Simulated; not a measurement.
## Run report: CHFGeN, single-point calculation

The run: single-point calculation of CHFGeN, multiplicity 2. Method and program: wB97M-V/def2-SVP, UKS.

The geometry was optimised with B3LYP/def2-SVP.

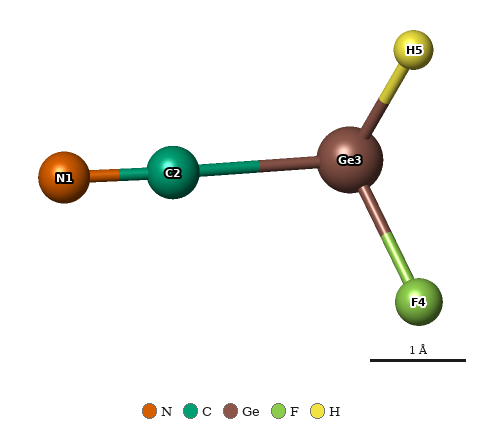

Fig. 1: The structure (ball-and-stick view, seen on its broad side; atoms are numbered from 1 in the order of the input). Sticks mark near contacts.

The input
```yaml
crystal:
  periodic: [false, false, false]
  atoms:
    - {symbol: N, position_ang: [-1.066334, -2.313447, 0.014392]}
    - {symbol: C, position_ang: [-0.530002, -1.283756, 0.083483]}
    - {symbol: Ge, position_ang: [0.227762, 0.500660, 0.066346]}
    - {symbol: F, position_ang: [1.924133, 0.268849, -0.275707]}
    - {symbol: H, position_ang: [0.113942, 1.115494, 1.489185]}
basis:
  gaussian:
    orbitals: def2-SVP
magnetization:
  spin_polarized: true
  initial_magnetization: 1
hamiltonian:
  xc: {name: wB97M-V}
```

Launched with:
```bash
dft run job.yaml --threads 1 --pin off --max-ram 3480MiB --events-out events.jsonl --progress --plain --runs-dir runs
```

Log
```
Functional definition: wB97M-V
  name "wB97M-V"
  parameter omega = 0.3/bohr
  parameter cx = 0.15
  parameter cx01 = 1.007
  parameter cx10 = 0.259
  parameter css00 = 0.443
  parameter css04 = -1.437
  parameter css10 = -4.535
  parameter css20 = -3.390
  parameter css43 = 4.278
  parameter cos00 = 1.000
  parameter cos10 = 1.358
  parameter cos20 = 2.924
  parameter cos21 = -8.812
  parameter cos60 = -1.390
  parameter cos61 = 9.142
  parameter b = 6.0
  parameter c = 0.01
  gx(w, u) = 1 - cx + cx01*u + cx10*w
  gss(w, u) = css00 + css04*u^4 + css10*w + css20*w^2 + css43*w^4*u^3
  gos(w, u) = cos00 + cos10*w + (cos20 + cos21*u)*w^2 + (cos60 + cos61*u)*w^6
  exchange = spin_sum(e_x_unif_sr(omega)*gx(b97_w, b97_u_x)) + cx*exact_x_sr(omega) + exact_x_lr(omega)
  correlation = spin_sum(e_c_pw_mod_same_spin*gss(b97_w, b97_u_same))
      + integral(e_c_pw_mod_opposite_spin*gos(b97_w_opposite, b97_u_opposite)) + vv10(b, c)
782 factors; integrals over basis functions are off by at most 1.4e-3 eV
181 factors; integrals over basis functions are off by at most 6.5e-6 eV
mean field evaluation 1: about -61756.4073 eV, gradient 3.4e1 eV
mean field evaluation 2: about -61753.3755 eV, gradient 4.7e1 eV
mean field evaluation 4: about -61761.4968 eV, gradient 2.3e0 eV
mean field evaluation 8: about -61761.5677 eV, gradient 2.1e-1 eV
mean field evaluation 16: about -61761.5685 eV, gradient 8.9e-4 eV
mean field -61761.56849348 eV, -2269.6957786406 hartree, gradient 8.2e-5 eV, S^2 0.752482; 0 other end points of the search recorded, 0 dependent functions left out
reference -61761.56852389 eV, -2269.6957797583 hartree; 28, 27 occupied and 51, 52 virtual orbitals, 782 factors
Total energy: -61761.56852389 eV, -2269.6957797583 hartree
```

Key numbers

```csv
quantity,value
outcome,converged
total energy,−2269.695780 hartree
basis functions,79
⟨S²⟩,0.752
SCF solution under orbital rotations,stable
hardware,"1 thread of Arm Neoverse V2, 24 GiB of memory available, shared host"
wall time,13 s
peak memory,0.33 GiB
```
